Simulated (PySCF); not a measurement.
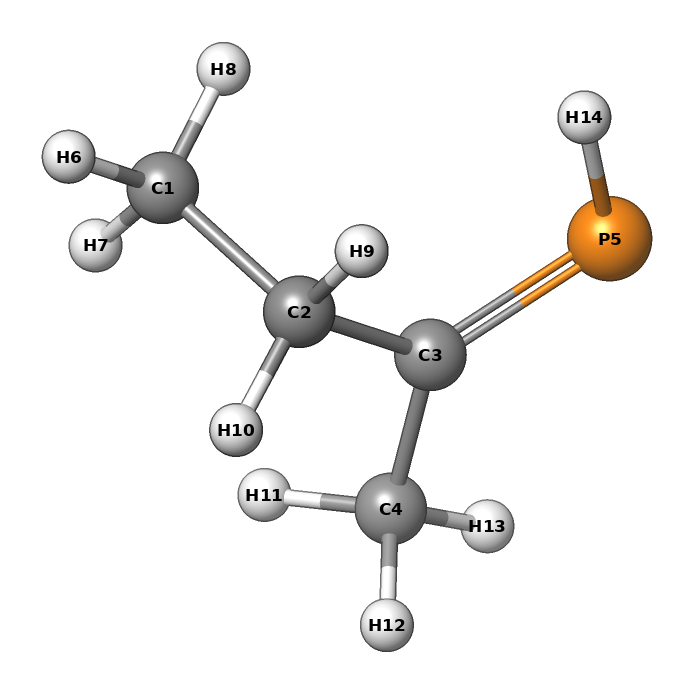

Geometry: a distorted geometry made from a computed GFN2-xTB structure, not a minimum. Properties computed with B3LYP/pcJ-1 indirect spin-spin coupling, non-relativistic, gas phase (PySCF 2.14.0). Isotopes: 13C, 1H, 31P.

Give the spin–spin coupling constants of these pairs, with the number of bonds between them: C3/P5, P5/H14, C2/P5, C4/P5, C1/P5, P5/H9, P5/H10, P5/H13, P5/H12, P5/H11.

```csv
pair,bonds apart,J (Hz)
"C3, P5",1,−41.1
"P5, H14",1,121.5
"C2, P5",2,−19.1
"C4, P5",2,45.9
"C1, P5",3,12.3
"P5, H9",3,5.7
"P5, H10",3,6.0
"P5, H13",3,14.4
"P5, H12",3,24.6
"P5, H11",3,26.6
```

The B3LYP/pcJ-1 indirect spin-spin coupling run behind this (14 atoms in its input) took 31 s on one thread of Arm Neoverse V2, with a peak memory of 1 GiB. The host was shared, so the time is rough.
